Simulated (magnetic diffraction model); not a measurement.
# Tm₃Si₂S₈I above and below its magnetic transition

A calculated neutron powder pattern of Tm₃Si₂S₈I in the monoclinic space group C2/c, a = 15.966 Å, b = 7.717 Å, c = 10.755 Å and β = 98.2°, at a wavelength of 2.0775 Å. The crystal is hypothetical, and its magnetic structure is assumed: cycloidal order with propagation vector (1/5, 0, 0), moments of 5.5 μ_B on Tm turning in the plane of a and c; form factor of Tm³⁺. The upper panel has the moments disordered and leaves out their diffuse scattering.

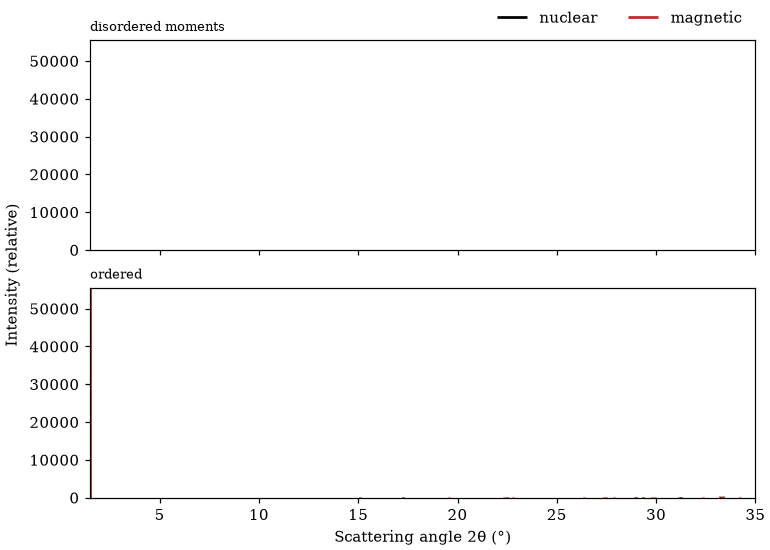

## Read from the plot

1. Which lines in this range appear only when the moments order?
2. What do their positions say of the magnetic unit cell?

## Answers

1. 1/5 0 0 at 1.5°, 14/5 1 0 at 26.4°, 1/5 2 −1 at 33.2° and 1/5 2 1 at 33.4°, and 30 others that are weaker or lie close to nuclear lines.
2. Their indices aren't whole numbers, so the magnetic cell is larger than the crystal's. Each is a point of the crystal's reciprocal lattice plus or minus (1/5, 0, 0).
